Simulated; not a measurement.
# PtSe2 monolayer (1T): modes against uniaxial strain along the armchair direction, normal to a, with the width clamped, part 2 of 3

Wanted: the shifts of the zone-centre modes of PtSe2 monolayer (1T) with strain.

DFT PBE, scalar-relativistic, plane waves, PAW; PAW set soft_1.

So far. Step 4 (Tight relaxation): The largest force component left is 0.30 meV/Å, within the tolerances set.

**5. Modes at rest**

Phonons follow from the second derivative of the energy, found here by linear response.

The modes at rest are the reference of the series.

input.yaml reads:

```yaml
crystal:
  lattice:
    - [3.7481554773, 0.0, 0.0]
    - [-1.8740777386, 3.2459978606, 0.0]
    - [0.0, 0.0, 29.9272]
  atoms:
    - { symbol: Pt, position: [0.0, 0.0, 0.3341441899] }
    - { symbol: Se, position: [0.3333333333, 0.6666666667, 0.3778510869] }
    - { symbol: Se, position: [0.6666666667, 0.3333333333, 0.2904372929] }
  periodic: [true, true, false]
kpoints:
  mp_grid: { grid: [9, 9, 1] }
hamiltonian:
  xc: pbe
  pseudopotentials: { kind: paw, paw: { folder: soft_1 } }
scf:
  occupations: { method: fixed }
output:
  eigenvalues: true
phonons:
  method: dfpt
```

Command:

```bash
$ dft run input.yaml --threads 4 --pin off --max-ram 16384MiB --backend cpu --events-out ev --progress --plain --runs-dir out
```

Numbers of over 12 decimals in the logs are rounded to 6 here.

The program printed:

```text
Warning: crystal.symmetry: narrowed to the stabiliser of the run's FFT grids — unitary ops 12 → 6. A phonons.method: dfpt run fills in the rows of the dynamical matrix that it does not solve by its symmetry operations, which is exact only for operations that map its FFT grids onto themselves: filled in by any other, the frequencies could depend on the order in which like atoms are typed, or, by more than the grids' own error, on where the crystal sits among the grids' points. Excluded: 6 operations. The run can therefore solve more perturbations, solve them on more k-points, or both, and cost more. [rest of the remark cut]
[...]
Crystal: 3 atoms, lattice volume = 364.109 Å³
Basis set: ecut = 420 eV, 7133 PW (Γ), exchange–correlation on 54×54×432 points (8 copies of the dense FFT grid, shifted against one another)
Bands: 30, of which v1, the nominal top of the filled ones, is band 25 counted from 1 (24 counted from 0)
Symmetry: 12 space group operations
k-points: 25 of 81 (irreducible under 2 space group operations, time reversal used)
[...]
SCF iter   1: F=—  HF=-23464.887322 eV  |F-HF|=—  |Δ(HF+E_count)|=         —  Δρ=3.36e-2  dr2=4.55e0  ethr=3.10e-3  ⟨swp⟩=6.1  Hψ=3074  notcnv=0  defer=74
[...]
SCF iter  11: F=-23464.071143 eV  HF=-23464.071143 eV  |F-HF|=5.82e-11  |Δ(HF+E_count)|=  5.20e-10  Δρ=5.88e-8  dr2=1.80e-11  ethr=1.00e-12  ⟨swp⟩=27.2  Hψ=7421  notcnv=0
SCF 1 converged in 11 iterations: F = -23464.071143 eV  dr2 = 1.80e-11
[...]
DFPT response loops at Γ: preconditioner auto → none (the input reference at scf.mixing.eps_inf says where Resta's filter doesn't serve); β = 0.50; Broyden in place of MSR1
SCF converged after 11 iterations
Free energy (F): -23464.071143 eV
[...]
Internal energy: -23464.071143 eV  (E = F + TS)
E sigma→0 (E₀):  -23464.071143 eV
Fermi energy:    -5.730685 eV
[...]
--- Band table (eV; the first three rows and the last of 25) ---
  k-point 0: bands = [... 21 lower, -6.9139, -6.2765, -5.7307, -5.7307, -2.7765, -2.7765, -1.2073 (-1.2074°), -0.4557, ... 1 higher]
  k-point 1: bands = [... 21 lower, -7.3261, -6.0627, -5.7947, -5.7372, -3.5345, -2.9536, -0.7709 (-0.7711°), -0.2487, ... 1 higher]
  k-point 2: bands = [... 21 lower, -7.8218, -6.1098, -5.9628, -5.8515, -4.3410, -3.1588, -0.0611 (-0.0615°), 0.0823, ... 1 higher]
  k-point 24: bands = [... 21 lower, -7.8710, -7.2803, -6.9776, -5.9585, -4.1527, -3.5506, 0.3507 (0.3507°), 0.9386, ... 1 higher]
  ° read free of the cell's end (the report's vacuum.weakly_bound_levels)
--- Phonons (Γ-DFPT): 6 representative perturbations + reference, on 25 of 81 k-points (Σ response iterations 28) ---
  ASR residual: 2.032e-4 → 0.000e0 eV/Å²; symmetrization residual: 5.675e-5 eV/Å²
  The last average, over the group as it would stand without the narrowing to the FFT grids, took up to 3.089e-6 eV/Å² of the zone centre's force constants
  ASR residual per site (eV/Å²): 2.03e-4 5.77e-5 5.96e-5
  Γ frequencies (cm⁻¹): 0.00 0.00 0.00 170.20 170.20 196.77 214.00 214.00 222.40
  non-analytic LO–TO correction: not included (Born effective charges unavailable; polar crystals: no LO–TO splitting at Γ)
```

Wall time 53 s (4 threads of Arm Neoverse V2, shared host); peak memory 1.4 GiB.

This step gave:

```yaml
sum_rule_residual_before_enforcement: 2.03e-4 eV/Å²
point_group: -3m
highest_optical_mode_at_the_zone_centre_no_lo_to_term: 222.4 cm⁻¹
lowest_optical_zone_centre_mode: 170.2 cm⁻¹
```

Without the LO-TO term. Patterns of degenerate modes are one choice out of their space. Modes at Γ, with each element's share of the kinetic energy:

```
mode  frequency (cm⁻¹)  symmetry  Pt %  Se %
   1               0.0  acoustic    55    45
   2               0.0  acoustic    55    45
   3               0.0  acoustic    55    45
   4             170.2        Eg     0   100
   5             170.2        Eg     0   100
   6             196.8       A1g     0   100
   7             214.0        Eu    45    55
   8             214.0        Eu    45    55
   9             222.4       A2u    45    55
```

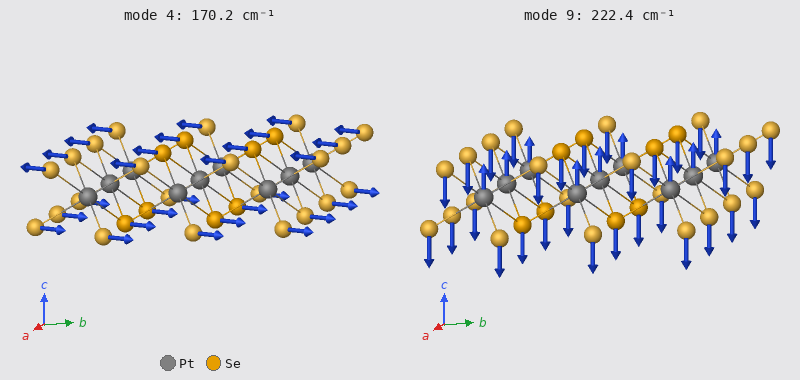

Displacement patterns of modes 4 and 9 at Γ; arrows are exaggerated. 2×2×1 cells are drawn. Some periodic images of atoms are drawn too.

Before it was imposed, the acoustic sum rule was missed by 2.0e-4 eV/Å². Small misses are needed for a sound result but don't prove that mesh and cutoff are converged. The lowest optical mode is real, 170 cm⁻¹.

**6. A member of the series: uniaxial strain of +5 % along the armchair direction, normal to a, with the width clamped**

The cell takes a uniaxial strain of +5 % along the armchair direction, normal to a, with the width clamped. The cell is held, and the atoms relax in it.

input.yaml reads:

```yaml
crystal:
  lattice:
    - [3.7481554773, 0.0, 0.0]
    - [-1.8740777386, 3.4082977536, 0.0]
    - [0.0, 0.0, 29.9272]
  atoms:
    - { symbol: Pt, position: [0.0, 0.0, 0.3341441899] }
    - { symbol: Se, position: [0.3299230856, 0.6598461712, 0.3765159525] }
    - { symbol: Se, position: [0.6700769144, 0.3401538288, 0.2917724273] }
  periodic: [true, true, false]
kpoints:
  mp_grid: { grid: [9, 9, 1] }
hamiltonian:
  xc: pbe
  pseudopotentials: { kind: paw, paw: { folder: soft_1 } }
scf:
  occupations: { method: gaussian, width: 0.02 }
output:
  forces: true
  stress: true
  eigenvalues: true
relax:
  adjacent_minimum: "off"
  f_tol: 0.001
  max_steps: 60
```

The program printed:

```text
[...]
--- Relaxed structure (4 steps of the walk, 3 accepted, 0 SCFs on fresh bases) ---
  F+E_penalty+E_count = -23464.00479252 eV   max|allowed force component| = 5.037e-4 eV/Å
  cell:  # Å, volume = 382.3149 Å³
    - [3.7481554773, -2.749294877392039e-11, 0.0]
    - [-1.874077738625, 3.408298, 0.0]
    - [0.0, 0.0, 29.9272]
  atoms:
    - { symbol: Pt, position: [0, 0, 0.334144] }
    - { symbol: Se, position: [0.329304, 0.658607, 0.376197] }
    - { symbol: Se, position: [0.670696, 0.341393, 0.292092] }
[key lines of the parts left out:]
SCF converged after 3 iterations
Free energy (F): -23464.004793 eV
Fermi energy:    -5.065276 eV
P = ½ c Tr σ = -2.1287 N/m
```

Wall time 16 s (4 threads); peak memory 0.8 GiB.

Step by step:

```
step  energy less that of the first step (eV)  largest force component (eV/Å)
   1                                   0.0000                          0.0984
   2                                   0.0007                          0.1360
   3                                  -0.0011                          0.0042
   4                                  -0.0011                          0.0005
```

Relaxation step 2 was tried and not accepted.

Forces are held to the 4 operations that the run works with; a distortion that breaks them can't arise in this run.

The atoms that moved most (Å):

```
atom     dx      dy      dz  length
 Se3  0.000   0.004   0.010   0.010
 Se2  0.000  -0.004  -0.010   0.010
```

The relaxed structure:

```
Pt Se
1.0
     3.74816    0.00000    0.00000
    -1.87408    3.40830    0.00000
     0.00000    0.00000   29.92720
Pt Se
1 2
Direct
  0.00000 0.00000 0.33414
  0.32930 0.65861 0.37620
  0.67070 0.34139 0.29209
```

Numbers from this step:

```
gap on the k-mesh : 1.152 eV
area per atom     : 4.258 Å²
```

The largest force component left is 0.50 meV/Å.

**7. Zone-centre modes of the member: uniaxial strain of +5 % along the armchair direction, normal to a, with the width clamped**

The zone-centre modes follow for uniaxial strain of +5 % along the armchair direction, normal to a, with the width clamped.

input.yaml, the sections that differ from step 6:

```yaml
crystal:
  lattice:
    - [3.7481554773, 0.0, 0.0]
    - [-1.8740777386, 3.4082977536, 0.0]
    - [0.0, 0.0, 29.9272]
  atoms:
    - { symbol: Pt, position: [0.0, 0.0, 0.3341441899] }
    - { symbol: Se, position: [0.3293036083, 0.6586072165, 0.3761965771] }
    - { symbol: Se, position: [0.6706963917, 0.3413927835, 0.2920918027] }
  periodic: [true, true, false]
scf:
  occupations: { method: fixed }
output:
  eigenvalues: true
phonons:
  method: dfpt
# kpoints, hamiltonian: as in step 6
# relax: removed
```

The program printed:

```text
[...]
Crystal: 3 atoms, lattice volume = 382.315 Å³
Basis set: ecut = 420 eV, 7525 PW (Γ), exchange–correlation on 54×54×432 points (8 copies of the dense FFT grid, shifted against one another)
Bands: 30, of which v1, the nominal top of the filled ones, is band 25 counted from 1 (24 counted from 0)
Symmetry: 4 space group operations
k-points: 25 of 81 (irreducible under 2 space group operations, time reversal used)
[...]
SCF iter   1: F=—  HF=-23464.824714 eV  |F-HF|=—  |Δ(HF+E_count)|=         —  Δρ=3.29e-2  dr2=4.70e0  ethr=3.10e-3  ⟨swp⟩=6.1  Hψ=3059  notcnv=0  defer=72
[...]
SCF iter  11: F=-23464.004793 eV  HF=-23464.004793 eV  |F-HF|=1.46e-10  |Δ(HF+E_count)|=  8.08e-10  Δρ=1.05e-7  dr2=5.90e-11  ethr=1.00e-12  ⟨swp⟩=27.0  Hψ=7125  notcnv=0
SCF 1 converged in 11 iterations: F = -23464.004793 eV  dr2 = 5.90e-11
[...]
SCF converged after 11 iterations
Free energy (F): -23464.004793 eV
[...]
Internal energy: -23464.004793 eV  (E = F + TS)
E sigma→0 (E₀):  -23464.004793 eV
Fermi energy:    -5.641259 eV
[...]
--- Band table (eV; the first three rows and the last of 25) ---
  k-point 0: bands = [... 21 lower, -6.8214, -6.2751, -5.9873, -5.7444, -2.9812, -2.9438, -1.3535 (-1.3535°), -0.5059, ... 1 higher]
  k-point 1: bands = [... 21 lower, -7.3451, -6.1254, -5.8541, -5.7737, -3.6857, -3.0860, -0.9215 (-0.9215°), -0.2799, ... 1 higher]
  k-point 2: bands = [... 21 lower, -7.8726, -6.2522, -6.0303, -5.7885, -4.4893, -3.2388, -0.1698 (-0.1700°), -0.0741, ... 1 higher]
  k-point 24: bands = [... 21 lower, -7.8183, -7.3606, -7.0135, -5.9220, -4.1971, -3.6214, -0.0983, 0.8789, ... 1 higher]
  ° read free of the cell's end (the report's vacuum.weakly_bound_levels)
[...]
ASR residual: 4.397e-4 → 0.000e0 eV/Å²; symmetrization residual: 3.219e-5 eV/Å²
[...]
ASR residual per site (eV/Å²): 4.40e-4 7.85e-5 8.57e-5
  Γ frequencies (cm⁻¹): 0.00 0.00 0.00 161.27 170.08 190.38 192.40 204.66 218.07
[...]
```

It took 76 s on 4 threads; peak memory 1.4 GiB.

This step gave:

```
sum-rule residual before enforcement                    : 4.40e-4 eV/Å²
point group                                             : 2/m
highest optical mode at the zone centre (no LO-TO term) : 218.1 cm⁻¹
lowest optical zone-centre mode                         : 161.3 cm⁻¹
```

Without the LO-TO term. Patterns of degenerate modes are one choice out of their space. Modes at Γ, with each element's share of the kinetic energy:

```
mode  frequency (cm⁻¹)  symmetry  Pt %  Se %
   1               0.0  acoustic    55    45
   2               0.0  acoustic    55    45
   3               0.0  acoustic    55    45
   4             161.3        Ag     0   100
   5             170.1        Bg     0   100
   6             190.4        Ag     0   100
   7             192.4        Bu    45    55
   8             204.7        Au    45    55
   9             218.1        Bu    45    55
```

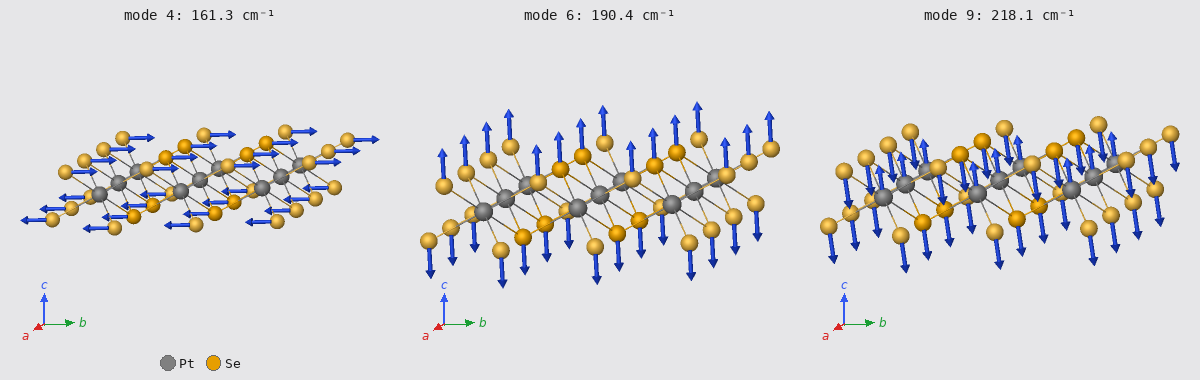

Displacement patterns of modes 4, 6 and 9 at Γ; arrows are exaggerated. 2×2×1 cells are drawn. Some periodic images of atoms are drawn too.

The lowest optical mode is real, 161 cm⁻¹, and the highest lies at 218.1 cm⁻¹.

**8. Relaxation of a member: uniaxial strain of -3 % along the armchair direction, normal to a, with the width clamped**

The cell takes a uniaxial strain of -3 % along the armchair direction, normal to a, with the width clamped. The cell is held, and the atoms relax in it.

input.yaml reads:

```yaml
crystal:
  lattice:
    - [3.7481554773, 0.0, 0.0]
    - [-1.8740777386, 3.1486179248, 0.0]
    - [0.0, 0.0, 29.9272]
  atoms:
    - { symbol: Pt, position: [0.0, 0.0, 0.3341441899] }
    - { symbol: Se, position: [0.3355797762, 0.6711595525, 0.3785547628] }
    - { symbol: Se, position: [0.6644202238, 0.3288404475, 0.289733617] }
  periodic: [true, true, false]
kpoints:
  mp_grid: { grid: [9, 9, 1] }
hamiltonian:
  xc: pbe
  pseudopotentials: { kind: paw, paw: { folder: soft_1 } }
scf:
  occupations: { method: gaussian, width: 0.02 }
output:
  forces: true
  stress: true
  eigenvalues: true
relax:
  adjacent_minimum: "off"
  f_tol: 0.001
  max_steps: 60
```

The program printed:

```text
[...]
Crystal: 3 atoms, lattice volume = 353.186 Å³
Basis set: ecut = 420 eV, 6877 PW (Γ), exchange–correlation on 54×50×432 points (8 copies of the dense FFT grid, shifted against one another)
Bands: 30, of which v1, the nominal top of the filled ones, is band 25 counted from 1 (24 counted from 0)
Symmetry: 4 space group operations
[...]
--- Relaxed structure (5 steps of the walk, 5 accepted, 0 SCFs on fresh bases) ---
  F+E_penalty+E_count = -23464.04612632 eV   max|allowed force component| = 1.025e-4 eV/Å
  cell:  # Å, volume = 353.1861 Å³
    - [3.7481554773, -2.9760408466182765e-11, 0.0]
    - [-1.874077738625, 3.148618, 0.0]
    - [0.0, 0.0, 29.9272]
  atoms:
    - { symbol: Pt, position: [0, 0, 0.3341441899] }
    - { symbol: Se, position: [0.336838, 0.673676, 0.378916] }
    - { symbol: Se, position: [0.663162, 0.326324, 0.289372] }
[key lines of the parts left out:]
SCF converged after 2 iterations
Free energy (F): -23464.046126 eV
Fermi energy:    -4.892908 eV
P = ½ c Tr σ = 1.4188 N/m
```

Run time: 16 s. Hardware: 4 threads; peak memory 0.76 GiB; 62 s of CPU time.

Relaxation path:

```
step  energy less that of the first step (eV)  largest force component (eV/Å)
   1                                   0.0000                          0.1283
   2                                  -0.0007                          0.1173
   3                                  -0.0019                          0.0074
   4                                  -0.0019                          0.0001
   5                                  -0.0019                          0.0001
```

Forces are held to the 4 operations that the run works with; a distortion that breaks them can't arise in this run.

The atoms that moved most (Å):

```
atom     dx      dy      dz  length
 Se2  0.000   0.008   0.011   0.013
 Se3  0.000  -0.008  -0.011   0.013
```

The relaxed structure:

```xyz
3
Lattice="3.7482 0.0000 0.0000 -1.8741 3.1486 0.0000 0.0000 0.0000 29.9272" Properties=species:S:1:pos:R:3
Pt    0.0000    0.0000   10.0000
Se    0.0000    2.1211   11.3399
Se    1.8741    1.0275    8.6601
```

Numbers from this step:

| Property | Result |
| --- | --- |
| gap on the k-mesh | 1.205 eV |
| area per atom | 3.934 Å² |

The largest force component left is 0.10 meV/Å.

(Continued in part 3 of 3.)

[Logs are printed without paths, hosts, clocks, repeated set-up lines and the standing remarks that a program may print on its own settings, such as how far it seeks lower states.]

[Hosts, paths, dates, database ids (printed as entryN), source tags and the programs' standing remarks are cut or masked in the printed files.]
